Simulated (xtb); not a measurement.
Geometry relaxation of C4H6Al2 (part 1 of 3)

The run: geometry relaxation of C4H6Al2. Method and program: GFN2-xTB (xtb 6.7.1).

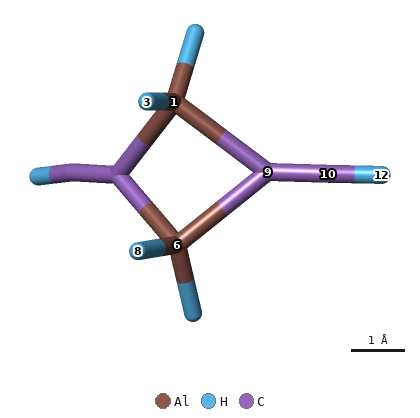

Fig. 1: The starting structure (stick view, seen at a tilt; atoms are numbered from 1 in the order of the input). Sticks mark near contacts.

The input (struc.tmol):
```
$coord
      1.276113154699      2.209241017777     -0.928271266939  al
      0.184380577980      4.911039149939     -1.329479020458  h
      3.725897410880      1.541525188902     -1.650751358906  h
      0.289808398473      0.715185749126      2.795868698645  c
      0.184928598556      1.455070218701      4.911738348605  c
      0.126101424296     -2.554928617755      0.542464781335  al
     -1.730403315059     -4.470279428631      1.629945474273  h
      2.968646358220     -3.476907096699      0.076760675182  h
     -1.322430342013     -0.492046888330     -2.769129073982  c
     -2.466338257033     -0.875094373792     -4.590522701941  c
     -0.118088985528      1.889423768446      6.745264018284  h
     -3.679164483818     -1.116865934176     -6.056269873246  h
$end
```

Hardware: 1 thread of Intel Xeon @ 2.70GHz, 189 GiB of memory available, shared host.

Command:
```bash
xtb struc.tmol -o lax -P 1 > out.txt
```

Log:
```
* xtb version 6.7.1
   ID    Z sym.   atoms
    1   13 al     1, 6
    2    1 h      2, 3, 7, 8, 11, 12
    3    6 c      4, 5, 9, 10

           -------------------------------------------------
          |                Calculation Setup                |
           -------------------------------------------------

          program call               : xtb struc.tmol -o lax -P 1
          coordinate file            : struc.tmol
          omp threads                :                     1

           -------------------------------------------------
          |                 G F N 2 - x T B                 |
           -------------------------------------------------

      * Hamiltonian:
        H0-scaling (s, p, d)           1.850000    2.230000    2.230000
        zeta-weighting                 0.500000
      * Dispersion:
        s8                             2.700000
        a1                             0.520000
        a2                             5.000000
        s9                             5.000000
      * Repulsion:
        kExp                           1.500000    1.000000
        rExp                           1.000000
      * Coulomb:
        alpha                          2.000000
        third order                    shell-resolved
        anisotropic                    true
        a3                             3.000000
        a5                             4.000000
        cn-shift                       1.200000
        cn-exp                         4.000000
        max-rad                        5.000000

          ...................................................
          :                      SETUP                      :
          :.................................................:
          :  # basis functions                  42          :
          :  # atomic orbitals                  40          :
          :  # shells                           20          :
          :  # electrons                        28          :
          :  max. iterations                   250          :
          :  Hamiltonian                  GFN2-xTB          :
          :  restarted?                      false          :
          :  GBSA solvation                  false          :
          :  PC potential                    false          :
          :  electronic temp.          300.0000000     K    :
          :  accuracy                    1.0000000          :
          :  -> integral cutoff          0.2500000E+02      :
          :  -> integral neglect         0.1000000E-07      :
          :  -> SCF convergence          0.1000000E-05 Eh   :
          :  -> wf. convergence          0.1000000E-03 e    :
          :  Broyden damping             0.4000000          :
          :  net charge                          0          :
          :  unpaired electrons                  0          :
          ...................................................

 iter      E             dE          RMSdq      gap      omega  full diag
   1    -13.7780348 -0.137780E+02  0.121E+01    4.60       0.0  T
   2    -13.8370406 -0.590058E-01  0.111E+01    4.26       1.0  T
   3    -13.9618799 -0.124839E+00  0.678E+00    4.57       1.0  T
   4    -13.7626809  0.199199E+00  0.588E+00    3.62       1.0  T
   5    -13.9912857 -0.228605E+00  0.182E+00    3.85       1.0  T
   6    -13.9909923  0.293477E-03  0.755E-01    4.03       1.0  T
   7    -13.9936653 -0.267302E-02  0.451E-01    4.06       1.0  T
   8    -13.9939171 -0.251865E-03  0.215E-01    4.04       1.0  T
   9    -13.9941315 -0.214370E-03  0.126E-01    4.06       1.0  T
  10    -13.9941467 -0.152230E-04  0.440E-02    4.06       1.0  T
  11    -13.9941486 -0.183277E-05  0.123E-02    4.06       2.4  T
  12    -13.9941488 -0.228128E-06  0.668E-03    4.06       4.3  T
  13    -13.9941488 -0.360921E-07  0.144E-03    4.06      20.0  T
  14    -13.9941488 -0.184462E-08  0.665E-04    4.06      43.4  T
  15    -13.9941488 -0.628884E-09  0.208E-04    4.06     138.7  T

   *** convergence criteria satisfied after 15 iterations ***

         #    Occupation            Energy/Eh            Energy/eV
      -------------------------------------------------------------
         1        2.0000           -0.6330038             -17.2249
       ...           ...                  ...                  ...
         8        2.0000           -0.4495602             -12.2332
         9        2.0000           -0.4478106             -12.1855
        10        2.0000           -0.4382584             -11.9256
        11        2.0000           -0.4311769             -11.7329
        12        2.0000           -0.4244842             -11.5508
        13        2.0000           -0.4100415             -11.1578
        14        2.0000           -0.4018652             -10.9353 (HOMO)
        15                         -0.2526592              -6.8752 (LUMO)
        16                         -0.2484980              -6.7620
        17                         -0.2315100              -6.2997
        18                         -0.2175774              -5.9206
        19                         -0.1963521              -5.3430
       ...                                ...                  ...
        40                          1.5862511              43.1641
      -------------------------------------------------------------
                  HL-Gap            0.1492059 Eh            4.0601 eV
             Fermi-level           -0.3272622 Eh           -8.9053 eV

 SCC (total)                   0 d,  0 h,  0 min,  0.011 sec
 SCC setup                      ...        0 min,  0.000 sec (  0.850%)
 Dispersion                     ...        0 min,  0.000 sec (  0.617%)
 classical contributions        ...        0 min,  0.000 sec (  0.158%)
 integral evaluation            ...        0 min,  0.002 sec ( 15.092%)
 iterations                     ...        0 min,  0.006 sec ( 53.229%)
 molecular gradient             ...        0 min,  0.003 sec ( 29.055%)
 printout                       ...        0 min,  0.000 sec (  0.905%)

         :::::::::::::::::::::::::::::::::::::::::::::::::::::
         ::                     SUMMARY                     ::
         :::::::::::::::::::::::::::::::::::::::::::::::::::::
         :: total energy             -13.615941790626 Eh    ::
         :: gradient norm              0.236555609727 Eh/a0 ::
         :: HOMO-LUMO gap              4.060099969832 eV    ::
         ::.................................................::
         :: SCC energy               -13.994131296439 Eh    ::
         :: -> isotropic ES            0.048175703443 Eh    ::
         :: -> anisotropic ES          0.005023410220 Eh    ::
         :: -> anisotropic XC          0.010685293887 Eh    ::
         :: -> dispersion             -0.009063337307 Eh    ::
         :: repulsion energy           0.378189505814 Eh    ::
         :: add. restraining           0.000000000000 Eh    ::
         :: total charge               0.000000000000 e     ::
         :::::::::::::::::::::::::::::::::::::::::::::::::::::

      -----------------------------------------------------------
     |                   =====================                   |
     |                        A N C O P T                        |
     |                   =====================                   |
     |               Approximate Normal Coordinate               |
     |                Rational Function Optimizer                |
      -----------------------------------------------------------
      -----------------------------------------------------------
     |                   =====================                   |
     |                        A N C O P T                        |
     |                   =====================                   |
     |               Approximate Normal Coordinate               |
     |                Rational Function Optimizer                |
      -----------------------------------------------------------

          ...................................................
          :                      SETUP                      :
          :.................................................:
          :   optimization level               lax          :
          :   max. optcycles                   200          :
          :   ANC micro-cycles                  20          :
          :   degrees of freedom                30          :
          :.................................................:
          :   RF solver                   davidson          :
          :   write xtbopt.log                true          :
          :   linear?                        false          :
          :   energy convergence         0.2000000E-04 Eh   :
          :   grad. convergence          0.2500000E-02 Eh/α :
          :   maxmium RF displ.          1.0000000          :
          :   Hlow (freq-cutoff)         0.1000000E-01      :
          :   Hmax (freq-cutoff)         5.0000000          :
          :   S6 in model hess.         20.0000000          :
          ...................................................

generating ANC from exact Hessian ...
Using Lindh-Hessian (1995)
 Shifting diagonal of input Hessian by    9.8301348328543921E-003
 Lowest  eigenvalues of input Hessian
    0.000000    0.000000    0.000000    0.000000    0.000000    0.000000
    0.010000    0.010215    0.010315    0.011460    0.011861    0.012318
    0.013636    0.014457    0.015913    0.016776    0.020282    0.021396
 Highest eigenvalues
    0.654037    0.705749    0.760486    0.777196    2.421996    2.544467

........................................................................
.............................. CYCLE    1 ..............................
........................................................................

 iter      E             dE          RMSdq      gap      omega  full diag
   1    -13.9941488 -0.139941E+02  0.771E-05    4.06       0.0  T
   2    -13.9941488 -0.637890E-11  0.423E-05    4.06     683.0  T
   3    -13.9941488  0.102851E-11  0.356E-05    4.06     810.5  T
     SCC iter.                  ...        0 min,  0.002 sec
     gradient                   ...        0 min,  0.003 sec
 * total energy  :   -13.6159418 Eh     change       -0.1183835E-09 Eh
   gradient norm :     0.2365561 Eh/α   predicted     0.0000000E+00 (-100.00%)
   displ. norm   :     0.2307830 α      lambda       -0.4229906E-01
   maximum displ.:     0.1058023 α      in ANC's #26, #27, #28, ...

........................................................................
.............................. CYCLE    2 ..............................
........................................................................

 iter      E             dE          RMSdq      gap      omega  full diag
   1    -13.9221919 -0.139222E+02  0.926E-01    3.84       0.0  T
   2    -13.9224196 -0.227652E-03  0.715E-01    3.77       1.0  T
   3    -13.9223606  0.590031E-04  0.545E-01    3.80       1.0  T
   4    -13.9203079  0.205269E-02  0.456E-01    3.73       1.0  T
   5    -13.9227401 -0.243220E-02  0.119E-01    3.77       1.0  T
   6    -13.9227658 -0.257263E-04  0.418E-02    3.77       1.0  T
   7    -13.9227656  0.190466E-06  0.253E-02    3.77       1.1  T
   8    -13.9227688 -0.311880E-05  0.118E-02    3.77       2.5  T
   9    -13.9227689 -0.124141E-06  0.637E-03    3.77       4.5  T
  10    -13.9227691 -0.216842E-06  0.175E-03    3.77      16.5  T
  11    -13.9227691 -0.120913E-08  0.829E-04    3.77      34.8  T
  12    -13.9227691 -0.211857E-09  0.378E-04    3.77      76.3  T
     SCC iter.                  ...        0 min,  0.005 sec
     gradient                   ...        0 min,  0.003 sec
 * total energy  :   -13.6380075 Eh     change       -0.2206571E-01 Eh
   gradient norm :     0.0427597 Eh/α   predicted    -0.2227596E-01 (   0.95%)
   displ. norm   :     0.1855615 α      lambda       -0.3193633E-02
   maximum displ.:     0.1216543 α      in ANC's #7, #4, #8, ...

........................................................................
.............................. CYCLE    3 ..............................
........................................................................

 iter      E             dE          RMSdq      gap      omega  full diag
   1    -13.9224759 -0.139225E+02  0.727E-01    3.79       0.0  T
   2    -13.9227279 -0.251974E-03  0.913E-01    3.76       1.0  T
   3    -13.9227516 -0.237243E-04  0.873E-01    3.77       1.0  T
   4    -13.9202587  0.249288E-02  0.480E-01    3.72       1.0  T
   5    -13.9227951 -0.253636E-02  0.464E-02    3.76       1.0  T
   6    -13.9227929  0.221082E-05  0.280E-02    3.76       1.0  T
   7    -13.9227969 -0.408277E-05  0.146E-02    3.76       2.0  T
   8    -13.9227971 -0.179938E-06  0.688E-03    3.77       4.2  T
   9    -13.9227972 -0.127228E-06  0.149E-03    3.77      19.4  T
  10    -13.9227972 -0.100214E-08  0.647E-04    3.77      44.6  T
  11    -13.9227972 -0.139325E-09  0.240E-04    3.77     120.3  T
     SCC iter.                  ...        0 min,  0.005 sec
     gradient                   ...        0 min,  0.003 sec
 * total energy  :   -13.6400230 Eh     change       -0.2015486E-02 Eh
   gradient norm :     0.0179274 Eh/α   predicted    -0.1651799E-02 ( -18.04%)
   displ. norm   :     0.1995830 α      lambda       -0.1139121E-02
   maximum displ.:     0.1027601 α      in ANC's #3, #6, #5, ...

........................................................................
.............................. CYCLE    4 ..............................
........................................................................

 iter      E             dE          RMSdq      gap      omega  full diag
   1    -13.9226363 -0.139226E+02  0.696E-01    3.77       0.0  T
   2    -13.9226904 -0.541060E-04  0.564E-01    3.76       1.0  T
   3    -13.9226647  0.257549E-04  0.223E-01    3.76       1.0  T
   4    -13.9226563  0.831757E-05  0.129E-01    3.75       1.0  T
   5    -13.9226980 -0.416566E-04  0.404E-02    3.76       1.0  T
   6    -13.9226996 -0.156760E-05  0.305E-02    3.76       1.0  T
   7    -13.9227077 -0.817441E-05  0.910E-03    3.76       3.2  T
   8    -13.9227077  0.706700E-07  0.504E-03    3.76       5.7  T
   9    -13.9227077 -0.370533E-07  0.321E-03    3.76       9.0  T
  10    -13.9227078 -0.106531E-06  0.951E-04    3.76      30.4  T
  11    -13.9227078 -0.221840E-09  0.422E-04    3.76      68.4  T
     SCC iter.                  ...        0 min,  0.004 sec
     gradient                   ...        0 min,  0.003 sec
 * total energy  :   -13.6402997 Eh     change       -0.2766878E-03 Eh
   gradient norm :     0.0118212 Eh/α   predicted    -0.5922520E-03 ( 114.05%)
   displ. norm   :     0.1498204 α      lambda       -0.8270586E-03
   maximum displ.:     0.0945526 α      in ANC's #3, #2, #7, ...
```

The xtb run behind this (12 atoms in its input) took 0.17 s of wall time on one thread of Intel Xeon at 2.7 GHz. The machine was shared, so the time is rough.
